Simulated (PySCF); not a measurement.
**CH₇B₂N: NMR shifts at several levels of theory**

How much do the NMR shifts of CH₇B₂N (`BCBN`) depend on the level of theory, and what does each level cost?

Programs: PySCF 2.14.0, with density-fitted response routines of our own. Each step states its level of theory. These are calculated values for one molecule in the gas phase, unless marked as measured. Atoms are numbered from 0 throughout.

**1. The molecule as given**

11 atoms, charge 0, multiplicity 1; geometry from: GFN2-xTB. The atoms were then displaced at random by about 0.01 Å, so the start is not that level's minimum.

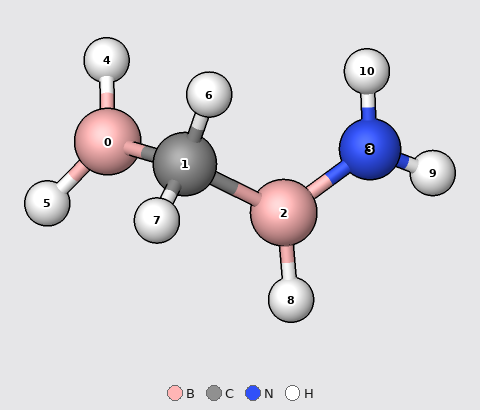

The starting geometry (boron pink, carbon grey, nitrogen blue, hydrogen white), atoms numbered.

**2. Relaxing the molecule at PBE0-D3(BJ)/def2-SVP**

What the job is given:

```
{"job": {"xc": "PBE0", "basis": "def2-SVP", "d3": "d3bj", "grid": 1, "shake": 0.01, "kind": "geom"}, "charge": 0, "multiplicity": 1}
B     -1.615480     0.329270    -0.361770
C     -0.624100    -0.543240     0.398670
B      0.737500    -0.453400    -0.420570
N      1.751180     0.468000    -0.033600
H     -1.742740     1.486750    -0.114610
H     -2.280350    -0.080530    -1.245020
H     -0.437970    -0.197480     1.421170
H     -0.912260    -1.576980     0.425870
H      0.976060    -1.142900    -1.308830
H      2.602930     0.578140    -0.480020
H      1.583340     1.106530     0.742960
```

Launch:

```bash
$ OMP_NUM_THREADS=1 python probes_run.py task.json out
```

The driver reads the jobs from task.json and runs them one after another.

Standard output:

```text
step   0  E = -146.49779138  max force = 0.062858
step   1  E = -146.50404864  max force = 0.015052
step   2  E = -146.50429232  max force = 0.004029
step   3  E = -146.50441142  max force = 0.004147
step   4  E = -146.50448592  max force = 0.000698
step   5  E = -146.50451245  max force = 0.000647
step   6  E = -146.50454199  max force = 0.000837
step   7  E = -146.50454849  max force = 0.000495
step   8  E = -146.50455144  max force = 0.000360
optimisation converged
```

Run time: 21 s. Hardware: 1 thread of Arm Neoverse V1, shared host; peak memory 0.37 GiB.

Along the way:

```tsv
step	energy from step 0 (eV)	largest force component (eV/Å)
0	0.0000	3.2323
1	-0.1703	0.7740
2	-0.1769	0.2072
3	-0.1801	0.2132
4	-0.1822	0.0359
5	-0.1829	0.0333
6	-0.1837	0.0430
7	-0.1839	0.0255
8	-0.1840	0.0185
```

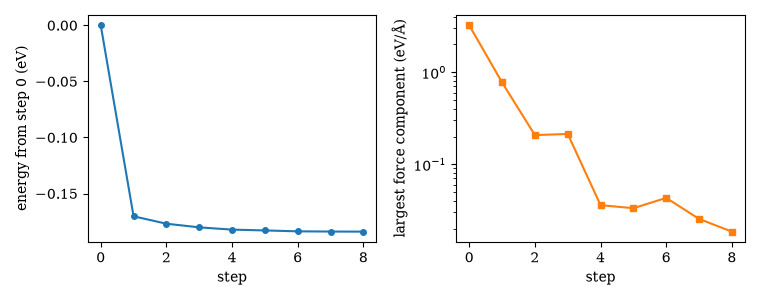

Energy and force, step by step.

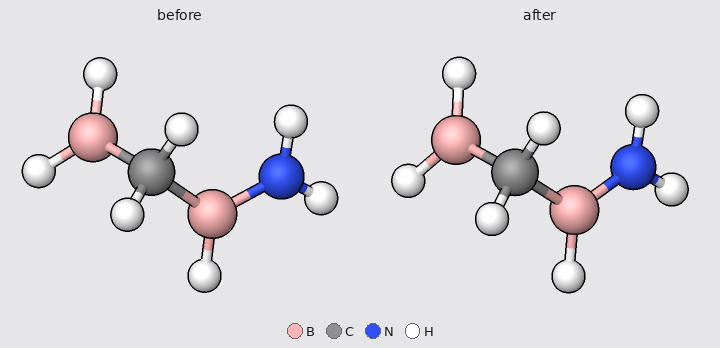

Before and after, at one scale.

Close pairs (by a distance rule), those that changed most:

```tsv
bond	before (Å)	after (Å)	change (Å)
B2–H8	1.149	1.211	+0.062
N3–H9	0.968	1.011	+0.043
B0–H5	1.179	1.212	+0.033
B2–N3	1.423	1.393	-0.031
C1–H7	1.073	1.100	+0.027
B0–H4	1.190	1.213	+0.023
B0–C1	1.524	1.542	+0.018
N3–H10	1.019	1.013	-0.006
```

The final coordinates are the input of the step that follows.

```tsv
at the end point	value
point group (found at 0.08 Å tolerance)	C1
rotational constants (GHz, main isotopes)	15.967, 4.883, 4.482
dipole moment (D)	2.31
```

**3. Shielding tensors: HF/pcSseg-2**

What the job is given:

```
{"job": {"kind": "nmr", "xc": "HF", "basis": "pcSseg-2", "pop": false}, "charge": 0, "multiplicity": 1}
B     -1.557648     0.234477    -0.317752
C     -0.578826    -0.629889     0.503104
B      0.750382    -0.436364    -0.355554
N      1.598566     0.645905    -0.133137
H     -1.781368     1.385906    -0.008799
H     -2.061161    -0.187229    -1.336533
H     -0.421680    -0.271285     1.531719
H     -0.822876    -1.702622     0.477579
H      1.038733    -1.202741    -1.247902
H      2.446531     0.794237    -0.663573
H      1.430659     1.350235     0.575016
```

Level: GIAO HF/pcSseg-2 NMR shielding, non-relativistic, gas phase.

Standard output:

```text
final grid: 82224 points
cycle   1  E = -145.7924957614  dE =  4.132e-01  |g| = 3.527e-01  |ddm| = 1.980e+00
cycle   2  E = -145.8382537965  dE = -4.576e-02  |g| = 9.159e-02  |ddm| = 3.740e-01
cycle   3  E = -145.8419153025  dE = -3.662e-03  |g| = 3.630e-02  |ddm| = 1.274e-01
cycle   4  E = -145.8422922425  dE = -3.769e-04  |g| = 8.227e-03  |ddm| = 3.189e-02
cycle   5  E = -145.8423224793  dE = -3.024e-05  |g| = 2.136e-03  |ddm| = 9.203e-03
cycle   6  E = -145.8423260499  dE = -3.571e-06  |g| = 7.989e-04  |ddm| = 3.396e-03
cycle   7  E = -145.8423265336  dE = -4.837e-07  |g| = 2.157e-04  |ddm| = 1.323e-03
cycle   8  E = -145.8423265758  dE = -4.219e-08  |g| = 5.875e-05  |ddm| = 3.952e-04
cycle   9  E = -145.8423265790  dE = -3.203e-09  |g| = 2.313e-05  |ddm| = 9.572e-05
cycle  10  E = -145.8423265796  dE = -5.944e-10  |g| = 7.226e-06  |ddm| = 4.409e-05
converged SCF energy = -145.8423265796

GIAO shielding tensors (ppm)
atom      isotropic    diamagn.    paramagn.     s11        s22        s33       span
  0 B       36.784     190.368    -153.583    -36.968     11.504    135.817    172.785
  1 C      157.278     246.186     -88.908    100.028    168.117    203.688    103.661
  2 B       70.087     192.012    -121.925     31.745     56.878    121.637     89.892
  3 N      161.752     319.779    -158.027     60.260    203.718    221.277    161.018
  4 H       24.928      30.442      -5.514     19.171     26.868     28.744      9.573
  5 H       24.905      29.580      -4.675     19.508     27.111     28.097      8.589
  6 H       29.778      31.721      -1.943     27.007     28.952     33.375      6.368
  7 H       29.378      29.501      -0.123     26.174     28.591     33.370      7.196
  8 H       26.894      30.115      -3.221     25.530     27.128     28.024      2.494
  9 H       27.852      30.670      -2.818     22.750     24.624     36.183     13.433
 10 H       27.931      33.079      -5.148     23.096     26.336     34.361     11.265
```

Wall time 13 s (1 thread of Arm Neoverse V1, shared host); peak memory 0.92 GiB.

The references, computed at this level on geometries of the same kind, shield at (ppm): 1H TMS 31.68, 13C TMS 191.5, 15N NH3 260.7, 11B BF3·OEt2 114.5. Their shielding less the atom's gives the shift. The references are single molecules in the gas phase, so shifts against H2O, NH3, PH3, H3PO4 or CFCl3 are not on the usual liquid scales and can be off by tens of ppm. Atoms listed in one row are averaged.

```tsv
atoms	environment	σ (ppm)	δ (ppm)
C1	sp3 CH2 bonded to 2 B	157.3	34.2
H4, H5	hydrogen on a boron bonded to C	24.92	6.77
H8	hydrogen on a boron bonded to C, N	26.89	4.79
H9, H10	hydrogen on a nitrogen bonded to B	27.89	3.79
H6, H7	hydrogen on an sp3 CH2 bonded to 2 B	29.58	2.10
B0	boron bonded to C, 2 H	36.8	77.7
B2	boron bonded to C, N, H	70.1	44.4
N3	nitrogen bonded to B, 2 H	161.8	99.0
```

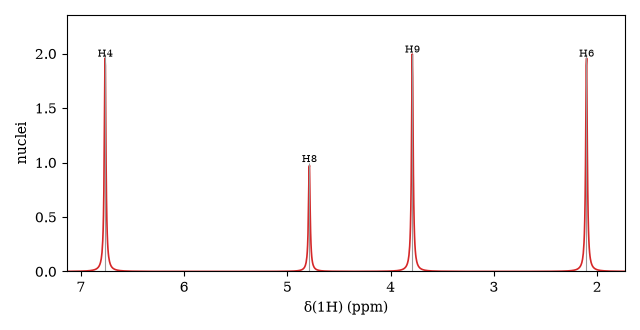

1H lines at the computed shifts, without couplings. Lines are broadened to a width of 0.02 ppm (Lorentzian).

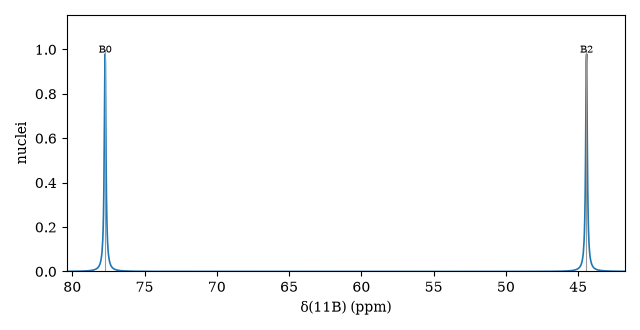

11B lines at the computed shifts, without couplings. Lines are broadened to a width of 0.13 ppm (Lorentzian).

**4. Nuclear shieldings: LDA/pcSseg-2**

Settings changed since step 3:

```diff
@@ -1,2 +1,2 @@
-{"job": {"kind": "nmr", "xc": "HF", "basis": "pcSseg-2", "pop": false}, "charge": 0, "multiplicity": 1}
+{"job": {"kind": "nmr", "xc": "LDA", "basis": "pcSseg-2", "pop": false}, "charge": 0, "multiplicity": 1}
 B     -1.557648     0.234477    -0.317752
```

Method: GIAO LDA/pcSseg-2 NMR shielding, non-relativistic, gas phase.

Standard output:

```text
coarse grid: 8664 points
cycle   1  E = -145.3117748885  dE =  5.723e-02  |g| = 6.338e-01  |ddm| = 2.233e+00
cycle   2  E = -145.1215341672  dE =  1.902e-01  |g| = 1.061e+00  |ddm| = 1.110e+00
cycle   3  E = -145.4135641380  dE = -2.920e-01  |g| = 1.099e-01  |ddm| = 7.775e-01
cycle   4  E = -145.4163816272  dE = -2.817e-03  |g| = 5.948e-02  |ddm| = 1.173e-01
cycle   5  E = -145.4172412242  dE = -8.596e-04  |g| = 1.993e-02  |ddm| = 4.154e-02
cycle   6  E = -145.4173311277  dE = -8.990e-05  |g| = 5.821e-03  |ddm| = 1.472e-02
cycle   7  E = -145.4173402822  dE = -9.155e-06  |g| = 9.790e-04  |ddm| = 4.584e-03
final grid: 82224 points
cycle   8  E = -145.4207201949  dE = -7.474e-05  |g| = 6.343e-03  |ddm| = 3.789e-02
cycle   9  E = -145.4206993160  dE =  2.088e-05  |g| = 1.147e-02  |ddm| = 8.908e-03
cycle  10  E = -145.4207285277  dE = -2.921e-05  |g| = 1.415e-03  |ddm| = 5.907e-03
cycle  11  E = -145.4207289791  dE = -4.514e-07  |g| = 3.588e-04  |ddm| = 8.890e-04
cycle  12  E = -145.4207290093  dE = -3.023e-08  |g| = 7.188e-05  |ddm| = 2.197e-04
cycle  13  E = -145.4207290107  dE = -1.386e-09  |g| = 2.204e-05  |ddm| = 6.998e-05
cycle  14  E = -145.4207290108  dE = -1.560e-10  |g| = 3.562e-06  |ddm| = 2.023e-05
converged SCF energy = -145.4207290108

GIAO shielding tensors (ppm)
atom      isotropic    diamagn.    paramagn.     s11        s22        s33       span
  0 B        0.795     192.499    -191.704    -81.632    -44.165    128.183    209.815
  1 C      124.144     247.877    -123.733     46.234    135.688    190.512    144.279
  2 B       50.862     193.580    -142.718     14.518     28.458    109.612     95.094
  3 N      122.797     318.091    -195.294      5.898    158.176    204.318    198.420
  4 H       23.038      29.589      -6.550     15.583     25.852     27.680     12.097
  5 H       22.974      29.022      -6.048     15.868     26.040     27.014     11.147
  6 H       27.656      30.920      -3.264     25.644     26.219     31.106      5.462
  7 H       27.177      29.187      -2.010     24.902     26.600     30.029      5.128
  8 H       25.603      29.616      -4.013     24.680     25.172     26.958      2.277
  9 H       26.201      29.883      -3.681     22.288     23.227     33.088     10.800
 10 H       26.342      31.899      -5.558     23.016     24.505     31.504      8.488
```

Run time: 29 s. Hardware: 1 thread of Arm Neoverse V1, shared host; peak memory 0.8 GiB.

Key values: δ C1 56.1, B0 90.2, B2 40.1, N3 143.9, H4 7.76, H8 5.17 ppm (means over like atoms).

**5. Shielding tensors: PBE/pcSseg-2**

Settings changed since step 4:

```diff
@@ -1,2 +1,2 @@
-{"job": {"kind": "nmr", "xc": "LDA", "basis": "pcSseg-2", "pop": false}, "charge": 0, "multiplicity": 1}
+{"job": {"kind": "nmr", "xc": "PBE", "basis": "pcSseg-2", "pop": false}, "charge": 0, "multiplicity": 1}
 B     -1.557648     0.234477    -0.317752
```

With the program's defaults for keys left out, this is: GIAO PBE/pcSseg-2 NMR shielding, non-relativistic, gas phase.

Standard output:

```text
coarse grid: 8664 points
cycle   1  E = -146.5277376250  dE =  5.825e-02  |g| = 6.057e-01  |ddm| = 2.054e+00
cycle   2  E = -146.3684519335  dE =  1.593e-01  |g| = 9.863e-01  |ddm| = 1.096e+00
cycle   3  E = -146.6212729618  dE = -2.528e-01  |g| = 1.040e-01  |ddm| = 7.528e-01
cycle   4  E = -146.6237079736  dE = -2.435e-03  |g| = 5.777e-02  |ddm| = 1.089e-01
cycle   5  E = -146.6245168620  dE = -8.089e-04  |g| = 1.713e-02  |ddm| = 3.920e-02
cycle   6  E = -146.6245847193  dE = -6.786e-05  |g| = 5.122e-03  |ddm| = 1.342e-02
cycle   7  E = -146.6245919905  dE = -7.271e-06  |g| = 8.584e-04  |ddm| = 4.137e-03
final grid: 82224 points
cycle   8  E = -146.6345196897  dE = -9.887e-05  |g| = 1.257e-02  |ddm| = 4.498e-02
cycle   9  E = -146.6344432787  dE =  7.641e-05  |g| = 2.211e-02  |ddm| = 1.893e-02
cycle  10  E = -146.6345551194  dE = -1.118e-04  |g| = 2.423e-03  |ddm| = 1.205e-02
cycle  11  E = -146.6345566091  dE = -1.490e-06  |g| = 4.998e-04  |ddm| = 1.651e-03
cycle  12  E = -146.6345566619  dE = -5.288e-08  |g| = 1.559e-04  |ddm| = 3.502e-04
cycle  13  E = -146.6345566690  dE = -7.085e-09  |g| = 3.812e-05  |ddm| = 1.463e-04
cycle  14  E = -146.6345566694  dE = -4.173e-10  |g| = 1.091e-05  |ddm| = 3.964e-05
converged SCF energy = -146.6345566694

GIAO shielding tensors (ppm)
atom      isotropic    diamagn.    paramagn.     s11        s22        s33       span
  0 B       10.316     192.438    -182.123    -68.967    -26.812    126.725    195.692
  1 C      129.697     246.474    -116.777     59.583    140.749    188.759    129.176
  2 B       54.700     193.937    -139.237     19.028     35.733    109.339     90.311
  3 N      128.252     317.617    -189.365     17.579    165.819    201.357    183.778
  4 H       23.810      30.169      -6.359     16.845     26.372     28.213     11.369
  5 H       23.754      29.494      -5.740     17.138     26.557     27.568     10.430
  6 H       28.352      31.172      -2.819     26.382     26.929     31.746      5.364
  7 H       27.881      29.273      -1.391     25.561     27.261     30.820      5.259
  8 H       26.148      30.054      -3.906     25.261     25.772     27.412      2.151
  9 H       26.751      30.163      -3.412     22.833     23.752     33.667     10.834
 10 H       26.916      32.376      -5.460     23.527     25.159     32.064      8.536
```

Wall time 31 s (1 thread of Arm Neoverse V1, shared host); peak memory 0.73 GiB.

Key values: δ C1 49.7, B0 82.4, B2 38.0, N3 132.8, H4 7.40, H8 5.03 ppm (means over like atoms).

**6. Nuclear shieldings: BLYP/pcSseg-2**

Settings changed since step 5:

```diff
@@ -1,2 +1,2 @@
-{"job": {"kind": "nmr", "xc": "PBE", "basis": "pcSseg-2", "pop": false}, "charge": 0, "multiplicity": 1}
+{"job": {"kind": "nmr", "xc": "BLYP", "basis": "pcSseg-2", "pop": false}, "charge": 0, "multiplicity": 1}
 B     -1.557648     0.234477    -0.317752
```

Method: GIAO BLYP/pcSseg-2 NMR shielding, non-relativistic, gas phase.

Standard output:

```text
coarse grid: 8664 points
cycle   1  E = -146.6587071110  dE =  5.845e-02  |g| = 6.497e-01  |ddm| = 2.034e+00
cycle   2  E = -146.4547022147  dE =  2.040e-01  |g| = 1.093e+00  |ddm| = 1.187e+00
cycle   3  E = -146.7619956514  dE = -3.073e-01  |g| = 1.243e-01  |ddm| = 8.388e-01
cycle   4  E = -146.7652632422  dE = -3.268e-03  |g| = 7.028e-02  |ddm| = 1.238e-01
cycle   5  E = -146.7664503453  dE = -1.187e-03  |g| = 1.840e-02  |ddm| = 4.637e-02
cycle   6  E = -146.7665320489  dE = -8.170e-05  |g| = 5.830e-03  |ddm| = 1.598e-02
cycle   7  E = -146.7665418247  dE = -9.776e-06  |g| = 9.426e-04  |ddm| = 4.919e-03
final grid: 82224 points
cycle   8  E = -146.7805501679  dE = -8.653e-05  |g| = 9.984e-03  |ddm| = 4.300e-02
cycle   9  E = -146.7804979277  dE =  5.224e-05  |g| = 1.813e-02  |ddm| = 1.430e-02
cycle  10  E = -146.7805712499  dE = -7.332e-05  |g| = 2.030e-03  |ddm| = 9.505e-03
cycle  11  E = -146.7805721959  dE = -9.461e-07  |g| = 4.547e-04  |ddm| = 1.285e-03
cycle  12  E = -146.7805722441  dE = -4.817e-08  |g| = 1.145e-04  |ddm| = 3.129e-04
cycle  13  E = -146.7805722476  dE = -3.540e-09  |g| = 4.024e-05  |ddm| = 1.208e-04
cycle  14  E = -146.7805722481  dE = -5.139e-10  |g| = 4.796e-06  |ddm| = 3.454e-05
converged SCF energy = -146.7805722481

GIAO shielding tensors (ppm)
atom      isotropic    diamagn.    paramagn.     s11        s22        s33       span
  0 B        9.421     190.545    -181.124    -70.090    -24.857    123.210    193.299
  1 C      127.105     243.675    -116.570     58.989    137.976    184.350    125.361
  2 B       52.092     191.423    -139.332     15.453     34.639    106.183     90.730
  3 N      127.213     315.712    -188.498     19.084    166.167    196.388    177.304
  4 H       24.218      30.177      -5.959     17.403     26.721     28.532     11.129
  5 H       24.163      29.582      -5.419     17.695     26.914     27.881     10.186
  6 H       28.761      31.251      -2.490     26.831     27.453     31.998      5.167
  7 H       28.284      29.520      -1.237     25.996     27.783     31.071      5.075
  8 H       26.451      30.256      -3.805     25.593     26.026     27.734      2.141
  9 H       27.037      30.485      -3.448     23.129     24.064     33.919     10.791
 10 H       27.227      32.404      -5.177     23.836     25.543     32.301      8.465
```

It took 33 s on 1 thread of Arm Neoverse V1, shared host; peak memory 0.77 GiB.

In short: δ C1 47.9, B0 81.7, B2 39.0, N3 130.3, H4 7.19, H8 4.92 ppm (means over like atoms).

**7. Shielding tensors: BP86/pcSseg-2**

Settings changed since step 6:

```diff
@@ -1,2 +1,2 @@
-{"job": {"kind": "nmr", "xc": "BLYP", "basis": "pcSseg-2", "pop": false}, "charge": 0, "multiplicity": 1}
+{"job": {"kind": "nmr", "xc": "BP86", "basis": "pcSseg-2", "pop": false}, "charge": 0, "multiplicity": 1}
 B     -1.557648     0.234477    -0.317752
```

Level: GIAO BP86/pcSseg-2 NMR shielding, non-relativistic, gas phase.

Standard output:

```text
coarse grid: 8664 points
cycle   1  E = -146.7427728892  dE =  5.899e-02  |g| = 6.044e-01  |ddm| = 2.039e+00
cycle   2  E = -146.5947547837  dE =  1.480e-01  |g| = 9.694e-01  |ddm| = 1.016e+00
cycle   3  E = -146.8344829404  dE = -2.397e-01  |g| = 1.052e-01  |ddm| = 6.912e-01
cycle   4  E = -146.8370073361  dE = -2.524e-03  |g| = 5.685e-02  |ddm| = 1.055e-01
cycle   5  E = -146.8377896258  dE = -7.823e-04  |g| = 1.577e-02  |ddm| = 3.758e-02
cycle   6  E = -146.8378480709  dE = -5.845e-05  |g| = 4.880e-03  |ddm| = 1.287e-02
cycle   7  E = -146.8378546829  dE = -6.612e-06  |g| = 8.519e-04  |ddm| = 3.979e-03
final grid: 82224 points
cycle   8  E = -146.8470529494  dE = -9.724e-05  |g| = 7.124e-03  |ddm| = 4.554e-02
cycle   9  E = -146.8470313980  dE =  2.155e-05  |g| = 1.189e-02  |ddm| = 1.060e-02
cycle  10  E = -146.8470644054  dE = -3.301e-05  |g| = 1.353e-03  |ddm| = 6.651e-03
cycle  11  E = -146.8470647891  dE = -3.837e-07  |g| = 5.327e-04  |ddm| = 1.063e-03
cycle  12  E = -146.8470648191  dE = -2.999e-08  |g| = 1.182e-04  |ddm| = 3.093e-04
cycle  13  E = -146.8470648228  dE = -3.687e-09  |g| = 3.381e-05  |ddm| = 1.078e-04
cycle  14  E = -146.8470648231  dE = -3.425e-10  |g| = 8.139e-06  |ddm| = 3.362e-05
converged SCF energy = -146.8470648231

GIAO shielding tensors (ppm)
atom      isotropic    diamagn.    paramagn.     s11        s22        s33       span
  0 B       12.324     192.246    -179.921    -66.194    -23.377    126.544    192.739
  1 C      130.275     246.476    -116.201     60.698    141.519    188.608    127.910
  2 B       55.460     193.435    -137.975     19.827     37.020    109.532     89.705
  3 N      128.702     317.500    -188.797     18.514    166.016    201.578    183.064
  4 H       23.927      30.198      -6.271     17.052     26.440     28.288     11.236
  5 H       23.875      29.515      -5.640     17.347     26.629     27.650     10.303
  6 H       28.467      31.331      -2.863     26.498     27.055     31.848      5.350
  7 H       27.998      29.401      -1.403     25.681     27.378     30.935      5.253
  8 H       26.230      30.111      -3.882     25.337     25.859     27.493      2.156
  9 H       26.846      30.244      -3.398     22.930     23.859     33.750     10.820
 10 H       26.996      32.385      -5.389     23.578     25.279     32.130      8.551
```

It took 42 s on 1 thread of Arm Neoverse V1, shared host; peak memory 0.77 GiB.

In short: δ C1 48.9, B0 81.0, B2 37.9, N3 130.5, H4 7.33, H8 5.00 ppm (means over like atoms).

**8. Nuclear shieldings: OPBE/pcSseg-2**

Settings changed since step 7:

```diff
@@ -1,2 +1,2 @@
-{"job": {"kind": "nmr", "xc": "BP86", "basis": "pcSseg-2", "pop": false}, "charge": 0, "multiplicity": 1}
+{"job": {"kind": "nmr", "xc": "OPBE", "basis": "pcSseg-2", "pop": false}, "charge": 0, "multiplicity": 1}
 B     -1.557648     0.234477    -0.317752
```

Method: GIAO OPBE/pcSseg-2 NMR shielding, non-relativistic, gas phase.

Standard output:

```text
coarse grid: 8664 points
cycle   1  E = -146.6910668686  dE =  4.496e-02  |g| = 5.497e-01  |ddm| = 2.071e+00
cycle   2  E = -146.5842107598  dE =  1.069e-01  |g| = 8.410e-01  |ddm| = 1.083e+00
cycle   3  E = -146.7714397212  dE = -1.872e-01  |g| = 8.209e-02  |ddm| = 7.202e-01
cycle   4  E = -146.7729288547  dE = -1.489e-03  |g| = 4.761e-02  |ddm| = 9.239e-02
cycle   5  E = -146.7734933414  dE = -5.645e-04  |g| = 1.524e-02  |ddm| = 3.518e-02
cycle   6  E = -146.7735454927  dE = -5.215e-05  |g| = 4.283e-03  |ddm| = 1.102e-02
cycle   7  E = -146.7735504327  dE = -4.940e-06  |g| = 8.575e-04  |ddm| = 3.496e-03
final grid: 82224 points
cycle   8  E = -146.7732802815  dE = -2.343e-04  |g| = 1.150e-02  |ddm| = 7.255e-02
cycle   9  E = -146.7732479343  dE =  3.235e-05  |g| = 1.570e-02  |ddm| = 2.278e-02
cycle  10  E = -146.7733195944  dE = -7.166e-05  |g| = 1.568e-03  |ddm| = 1.310e-02
cycle  11  E = -146.7733201779  dE = -5.835e-07  |g| = 4.984e-04  |ddm| = 1.362e-03
cycle  12  E = -146.7733202399  dE = -6.199e-08  |g| = 1.693e-04  |ddm| = 4.013e-04
cycle  13  E = -146.7733202451  dE = -5.219e-09  |g| = 9.122e-05  |ddm| = 1.368e-04
cycle  14  E = -146.7733202471  dE = -2.020e-09  |g| = 1.272e-05  |ddm| = 5.644e-05
cycle  15  E = -146.7733202472  dE = -3.882e-11  |g| = 2.503e-06  |ddm| = 1.310e-05
converged SCF energy = -146.7733202472

GIAO shielding tensors (ppm)
atom      isotropic    diamagn.    paramagn.     s11        s22        s33       span
  0 B       20.921     194.830    -173.909    -53.572    -13.541    129.876    183.448
  1 C      138.589     249.572    -110.983     73.711    148.938    193.118    119.407
  2 B       61.740     198.127    -136.387     28.030     43.956    113.233     85.204
  3 N      138.494     320.486    -181.992     33.114    175.416    206.950    173.837
  4 H       23.944      30.736      -6.793     17.269     26.335     28.226     10.957
  5 H       23.895      29.846      -5.951     17.561     26.511     27.613     10.052
  6 H       28.379      31.217      -2.837     26.274     26.950     31.914      5.640
  7 H       27.936      28.928      -0.992     25.470     27.145     31.193      5.723
  8 H       26.184      30.155      -3.971     25.283     25.920     27.350      2.067
  9 H       26.809      29.829      -3.020     22.784     23.770     33.873     11.089
 10 H       26.972      32.744      -5.772     23.396     25.208     32.312      8.916
```

Run time: 39 s. Hardware: 1 thread of Arm Neoverse V1, shared host; peak memory 0.84 GiB.

In short: δ C1 45.8, B0 76.8, B2 36.0, N3 124.3, H4 7.28, H8 5.01 ppm (means over like atoms).

(Continued in part 2 of 2.)
